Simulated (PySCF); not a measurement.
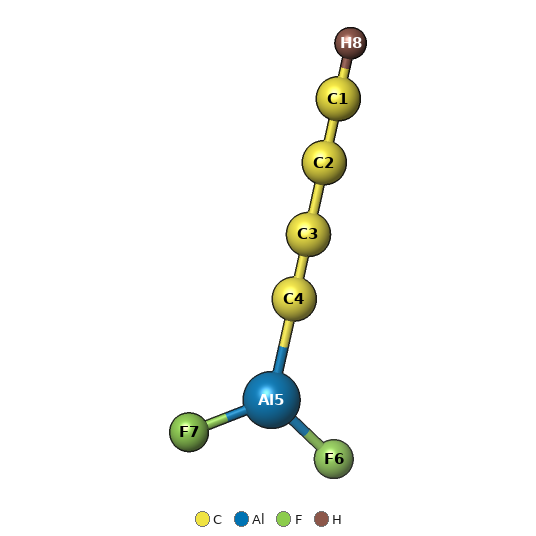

Computed geometry: GFN2-xTB optimisation. No frequency run is at hand to confirm it as a minimum. Method: B3LYP/pcJ-1 indirect spin-spin coupling, non-relativistic, gas phase (PySCF 2.14.0). Isotopes: 27Al, 13C, 19F, 1H.

Give the spin–spin coupling constants of these pairs, with the number of bonds between them: C1/H8, C3/C4, C4/Al5, Al5/F7, C1/C3, C2/C4, C3/F7, C3/F6, C3/H8.

```csv
pair,bonds apart,J (Hz)
"C1, H8",1,276.4
"C3, C4",1,175.3
"C4, Al5",1,307.5
"Al5, F7",1,−269.3
"C1, C3",2,15.9
"C2, C4",2,12.7
"C3, F7",3,9.1
"C3, F6",3,9.1
"C3, H8",3,7.2
```

Density functionals are unreliable for couplings to fluorine, so those rows may be far off.

The geometry is semi-empirical. Around Al such bond lengths and angles can be off by a tenth of an ångström or more and by several degrees, and values that hang on the shape move with them.

Timing: the B3LYP/pcJ-1 indirect spin-spin coupling run behind this (8 atoms in its input) needed 69 s (wall time) on one thread of Arm Neoverse N1, with a peak memory of 0.8 GiB. The host was shared with other jobs, which can slow a run.
